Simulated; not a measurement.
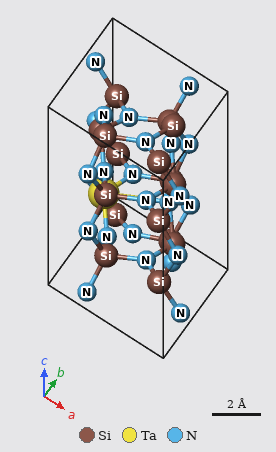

This is the input geometry for a relaxation of a defect cell of composition Si16TaN24 (cell charge −1). The picture is a ball-and-stick view of the cell of the calculation, seen from a free direction.

Method: DFT, HSE06, PAW, plane waves.

Input file:
```yaml
crystal:
  lattice:
    - [7.624715, 0.000000, 0.000000]
    - [-3.812357, 6.603197, 0.000000]
    - [0.000000, 0.000000, 8.731299]
  atoms:
    - { symbol: Si, position: [0.160686, 0.752839, 0.083626] }
    - { symbol: Si, position: [0.169266, 0.778260, 0.416389] }
    - { symbol: Si, position: [0.170562, 0.760153, 0.751419] }
    - { symbol: Si, position: [0.231479, 0.402467, 0.765501] }
    - { symbol: Si, position: [0.599647, 0.826704, 0.080931] }
    - { symbol: Si, position: [0.603227, 0.839188, 0.414820] }
    - { symbol: Si, position: [0.591793, 0.824764, 0.750815] }
    - { symbol: Si, position: [0.831632, 0.234993, 0.242616] }
    - { symbol: Si, position: [0.827148, 0.234749, 0.585607] }
    - { symbol: Si, position: [0.830176, 0.235323, 0.917144] }
    - { symbol: Si, position: [0.757561, 0.586049, 0.249410] }
    - { symbol: Si, position: [0.763027, 0.590893, 0.584553] }
    - { symbol: Si, position: [0.758910, 0.585869, 0.915882] }
    - { symbol: Si, position: [0.408991, 0.172273, 0.247964] }
    - { symbol: Si, position: [0.408706, 0.168658, 0.591113] }
    - { symbol: Si, position: [0.399484, 0.168798, 0.919957] }
    - { symbol: Ta, position: [0.251194, 0.413773, 0.409910], spin: 0.25 }
    - { symbol: N, position: [0.345123, 0.695664, 0.082340], spin: 0.25 }
    - { symbol: N, position: [0.344620, 0.701547, 0.412990], spin: 0.25 }
    - { symbol: N, position: [0.331865, 0.662340, 0.747848] }
    - { symbol: N, position: [0.668573, 0.329633, 0.251639] }
    - { symbol: N, position: [0.667099, 0.332729, 0.585497] }
    - { symbol: N, position: [0.661992, 0.327327, 0.914743] }
    - { symbol: N, position: [0.326697, 0.018721, 0.085507] }
    - { symbol: N, position: [0.327285, 0.036991, 0.419749] }
    - { symbol: N, position: [0.336994, 0.019126, 0.753181] }
    - { symbol: N, position: [0.967698, 0.324780, 0.079489], spin: 0.25 }
    - { symbol: N, position: [0.959434, 0.296974, 0.415728], spin: 0.25 }
    - { symbol: N, position: [0.972011, 0.306799, 0.749309] }
    - { symbol: N, position: [0.700321, 0.668158, 0.082357] }
    - { symbol: N, position: [0.681521, 0.658091, 0.418062] }
    - { symbol: N, position: [0.695367, 0.666968, 0.749394] }
    - { symbol: N, position: [0.689763, 0.973530, 0.247278] }
    - { symbol: N, position: [0.677161, 0.972467, 0.585177] }
    - { symbol: N, position: [0.681667, 0.971350, 0.914003] }
    - { symbol: N, position: [0.020495, 0.701746, 0.253191] }
    - { symbol: N, position: [0.025399, 0.701780, 0.583004] }
    - { symbol: N, position: [0.021434, 0.696349, 0.914611] }
    - { symbol: N, position: [0.324265, 0.335480, 0.237387], spin: 0.25 }
    - { symbol: N, position: [0.305520, 0.322720, 0.602148], spin: 0.25 }
    - { symbol: N, position: [0.302766, 0.322819, 0.916618], spin: 0.25 }
  symmetry: { detect: false }
kpoints:
  mp_grid: { grid: [1, 1, 1], shift: [0.25, 0.25, 0.25] }
hamiltonian:
  xc: hse06
total_charge: -1
magnetization:
  spin_polarized: true
scf:
  occupations: { method: fermi_dirac, width: 0.01 }
relax:
  f_tol: 0.03
  max_steps: 80
  escape_saddle: false
  adjacent_minimum: "off"
output:
  forces: true
  eigenvalues: true
  populations: true
  charged_corrections: { epsilon: 8 }
  eigenstates: { kpoints: [[0.25, 0.25, 0.25]], e_range: [-6.0, 6.0], localisation: true }
```

Launched with:
```bash
dft run in.yaml --threads 2 --pin off --max-ram 30400MiB --runs-dir r --events-out ev --progress --plain --backend cuda --devices 0, --max-vram 18GiB
```

What does the optimiser find from here?

Answer. The energy falls by 0.100 eV per cell of the calculation in 6 accepted moves (7 points after the start). The largest force component goes from 0.59 to 0.013 eV/Å. 1 step only repeated the SCF at the same geometry. N27 moves most: 0.074 Å roughly along [−3 −1 0]. By element the largest moves are N 0.074 Å, Si 0.073 Å, Ta 0.052 Å. The lattice vectors keep their values. Among the contacts that change: Ta17–N31 2.851 → 2.947 Å, Si16–N41 1.670 → 1.639 Å, Si1–N24 1.774 → 1.745 Å, Si4–N41 1.654 → 1.626 Å. Bond angles that change, for instance: N21–Si8–N33 108.4° → 112.1°, N23–Si10–N27 106.3° → 102.7°, N21–Si8–N27 107.1° → 104.1°.

The end point in the same view:

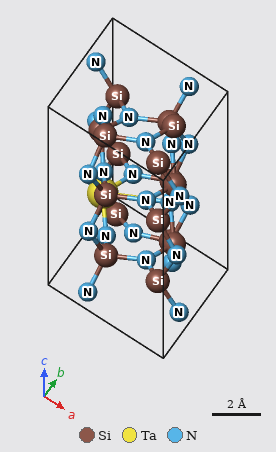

Limits of the set-up: the periodic images lie only 7.6 Å apart, so the values are limited by the cell's size; the cell is charged, on a uniform background, and energies carry no finite-size correction.
